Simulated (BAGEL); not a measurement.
# C3H4S (SMILES CC#CS) at HF/6-31G(d) (density fitting with qzvpp-jkfit, spherical functions)

What is the energy change on altering one bond length of C3H4S at HF/6-31G* (density fitting with qzvpp-jkfit, spherical functions)? 

The results are computed with BAGEL 1.2.2.

**1. Starting point**

C3H4S has 8 atoms, charge 0, and is taken as a singlet. As SMILES, `CC#CS`. The shape is that of a PBE0-D4/def2-TZVP optimisation.

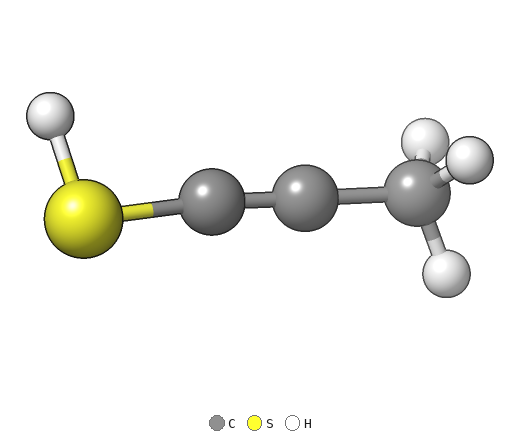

Viewed from a chosen angle; carbon grey, sulfur yellow, hydrogen white.

**2. A single-point energy at HF/6-31G(d) (density fitting with qzvpp-jkfit, spherical functions)**

hf.json reads:

```json
{ "bagel" : [

{
  "title" : "molecule",
  "basis" : "6-31gs.json",
  "df_basis" : "qzvpp-jkfit",
  "angstrom" : true,
  "geometry" : [
    { "atom" : "C", "xyz" : [       0.110700,       1.396800,      -0.493600 ] },
    { "atom" : "C", "xyz" : [       0.130100,       0.047800,       0.033000 ] },
    { "atom" : "C", "xyz" : [       0.139200,      -1.077600,       0.465500 ] },
    { "atom" : "S", "xyz" : [       0.289800,      -2.617800,       1.120400 ] },
    { "atom" : "H", "xyz" : [       1.129100,       1.782500,      -0.589400 ] },
    { "atom" : "H", "xyz" : [      -0.447400,       2.075700,       0.156300 ] },
    { "atom" : "H", "xyz" : [      -0.346300,       1.421400,      -1.486200 ] },
    { "atom" : "H", "xyz" : [      -0.913100,      -3.085700,       0.738200 ] }
  ]
},

{
  "title" : "hf"
},

{
  "title" : "print",
  "file" : "orbitals.molden",
  "orbitals" : true
}

]}
```

The basis set 6-31G* is read from a file made from the Basis Set Exchange's data (not shown).

Launch:

```sh
$ BAGEL_NUM_THREADS=1 BAGEL hf.json > hf.out
```

The program printed:

```text
* using 1 threads per process

  ===============================================================
  ===============================================================

  *** Geometry ***

  { "atom" : "C", "xyz" : [      0.209193,      2.639569,     -0.932769 ] },
  { "atom" : "C", "xyz" : [      0.245853,      0.090329,      0.062361 ] },
  { "atom" : "C", "xyz" : [      0.263050,     -2.036369,      0.879668 ] },
  { "atom" : "S", "xyz" : [      0.547643,     -4.946925,      2.117249 ] },
  { "atom" : "H", "xyz" : [      2.133690,      3.368437,     -1.113805 ] },
  { "atom" : "H", "xyz" : [     -0.845463,      3.922505,      0.295364 ] },
  { "atom" : "H", "xyz" : [     -0.654412,      2.686057,     -2.808511 ] },
  { "atom" : "H", "xyz" : [     -1.725509,     -5.831128,      1.394996 ] },

  Number of auxiliary basis functions:      425

  Since a DF basis is specified, we compute 2- and 3-index integrals:
    o Being stored without compression. Storage requirement is 0.016 GB

  Number of basis functions:       68
  Number of electrons      :       38

    * METHOD: MOLECULE                             0.13

  *** RHF ***

  === Nuclear Repulsion ===
   127.6685375741

      * DIIS with orbital gradients will be used.

  === RHF iteration (6-31gs.json) ===
      0       -513.27307757          0.01504557           0.02
      1       -513.35487579          0.00656777           0.02
      2       -513.36835664          0.00243175           0.02
      3       -513.37038718          0.00093239           0.02
      4       -513.37066722          0.00012905           0.02
      5       -513.37068194          0.00004929           0.02
      6       -513.37068448          0.00002481           0.02
      7       -513.37068531          0.00001223           0.02
      8       -513.37068557          0.00000495           0.02
      9       -513.37068560          0.00000266           0.02
     10       -513.37068561          0.00000110           0.02
     11       -513.37068561          0.00000030           0.02
     12       -513.37068561          0.00000010           0.02
     13       -513.37068561          0.00000004           0.02
     14       -513.37068561          0.00000001           0.02
     15       -513.37068561          0.00000001           0.02
    * SCF iteration converged.

    * Permanent dipole moment:
           (    0.344295,    -0.373891,     0.313947) a.u.

    * METHOD: HF                                   0.46

    * METHOD: PRINT                                0.01

  ===============================================================
```

Wall time 0.74 s (1 thread of Arm Neoverse V2, shared host).

**3. The distorted shape**

input.json reads:

```json
{ "bagel" : [

{
  "title" : "molecule",
  "basis" : "6-31gs.json",
  "df_basis" : "qzvpp-jkfit",
  "angstrom" : true,
  "geometry" : [
    { "atom" : "C", "xyz" : [    0.389765,    1.057331,   -0.818568 ] },
    { "atom" : "C", "xyz" : [    0.409165,   -0.291669,   -0.291968 ] },
    { "atom" : "C", "xyz" : [    0.418265,   -1.417069,    0.140532 ] },
    { "atom" : "S", "xyz" : [    0.568865,   -2.957269,    0.795432 ] },
    { "atom" : "H", "xyz" : [    1.408165,    1.443031,   -0.914368 ] },
    { "atom" : "H", "xyz" : [   -0.447400,    2.075700,    0.156300 ] },
    { "atom" : "H", "xyz" : [   -0.067235,    1.081931,   -1.811168 ] },
    { "atom" : "H", "xyz" : [   -0.634035,   -3.425169,    0.413232 ] }
  ]
},
{ "title" : "hf" },
{ "title" : "print", "file" : "orbitals.molden", "orbitals" : true }

]}
```

The basis set 6-31G* is read from a file made from the Basis Set Exchange's data (not shown).

Launch:

```sh
$ BAGEL_NUM_THREADS=1 BAGEL input.json > input.out
```

The program printed:

```text
* using 1 threads per process

  ===============================================================
  ===============================================================

  *** Geometry ***

  { "atom" : "C", "xyz" : [      0.736549,      1.998066,     -1.546869 ] },
  { "atom" : "C", "xyz" : [      0.773210,     -0.551175,     -0.551740 ] },
  { "atom" : "C", "xyz" : [      0.790406,     -2.677872,      0.265567 ] },
  { "atom" : "S", "xyz" : [      1.074999,     -5.588428,      1.503149 ] },
  { "atom" : "H", "xyz" : [      2.661046,      2.726933,     -1.727905 ] },
  { "atom" : "H", "xyz" : [     -0.845463,      3.922505,      0.295364 ] },
  { "atom" : "H", "xyz" : [     -0.127056,      2.044553,     -3.422611 ] },
  { "atom" : "H", "xyz" : [     -1.198153,     -6.472631,      0.780895 ] },

  Number of auxiliary basis functions:      425

  Since a DF basis is specified, we compute 2- and 3-index integrals:
    o Being stored without compression. Storage requirement is 0.016 GB

  Number of basis functions:       68
  Number of electrons      :       38

    * METHOD: MOLECULE                             0.18

  *** RHF ***

  === Nuclear Repulsion ===
   126.0954660261

      * DIIS with orbital gradients will be used.

  === RHF iteration (6-31gs.json) ===
      0       -513.18335312          0.01523923           0.02
      1       -513.26780106          0.00704672           0.03
      2       -513.28384229          0.00245750           0.02
      3       -513.28609562          0.00101749           0.02
      4       -513.28643005          0.00014891           0.02
      5       -513.28645229          0.00005576           0.02
      6       -513.28645601          0.00002571           0.03
      7       -513.28645702          0.00001246           0.03
      8       -513.28645730          0.00000460           0.03
      9       -513.28645733          0.00000164           0.03
     10       -513.28645733          0.00000069           0.03
     11       -513.28645733          0.00000023           0.02
     12       -513.28645733          0.00000008           0.02
     13       -513.28645733          0.00000003           0.03
     14       -513.28645733          0.00000001           0.03
     15       -513.28645733          0.00000001           0.03
    * SCF iteration converged.

    * Permanent dipole moment:
           (    0.216898,    -0.071866,     0.402958) a.u.

    * METHOD: HF                                   0.48

    * METHOD: PRINT                                0.01

  ===============================================================
```

Wall time 0.8 s (1 thread of Arm Neoverse V2, shared host).

**4. Outcome**

Level: HF/6-31G* (density fitting with qzvpp-jkfit, spherical functions).

| quantity | value |
| --- | --- |
| first shape: total energy | -513.37069 Eh |
| first shape: dipole moment | 1.52 D |
| first shape: HOMO energy | -8.94 eV |
| first shape: LUMO energy | 4.22 eV |
| first shape: HOMO–LUMO gap | 13.16 eV |
| distorted shape: total energy | -513.28646 Eh |
| distorted shape: dipole moment | 1.18 D |
| distorted shape: HOMO energy | -8.89 eV |
| distorted shape: LUMO energy | 3.26 eV |
| distorted shape: HOMO–LUMO gap | 12.15 eV |
| energy change with the C1–H6 bond stretched from 1.093 to 1.640 Å | 2.292 eV |

In words: With the C1–H6 bond stretched from 1.093 to 1.640 Å the energy rises by 2.29 eV (53 kcal/mol). The first shape isn't relaxed at this level, so the change isn't measured from a minimum.
